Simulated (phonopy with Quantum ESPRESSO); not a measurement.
# Vibrational modes of GaH₃

GaH₃ in the cubic space group Pm3̄m. The arrows show how the atoms move in one of the vibrations at the zone centre; half a period later all arrows turn round. Modes computed with PBE in Quantum ESPRESSO and phonopy from the forces in 1 × 1 × 1 supercells with displaced atoms.

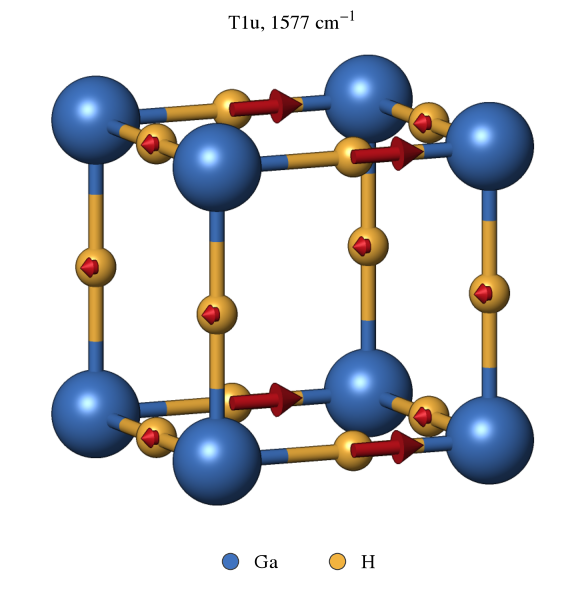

The T1u mode at 1577 cm⁻¹ is threefold, so the motion can also point elsewhere; in it only H atoms move.

This is a hypothetical crystal: its structure was drawn up for calculations, not measured.

Cost of the run (Quantum ESPRESSO, forces on displaced supercells, PBE, GaH3, 4 atoms, k-mesh 12×12×12, supercell 1×1×1): 4.1 min of wall time on 4 threads of Intel Xeon at 2.50GHz (Skylake/Cascade Lake), shared host.

[This study's Quantum ESPRESSO runs used version 7.5.]
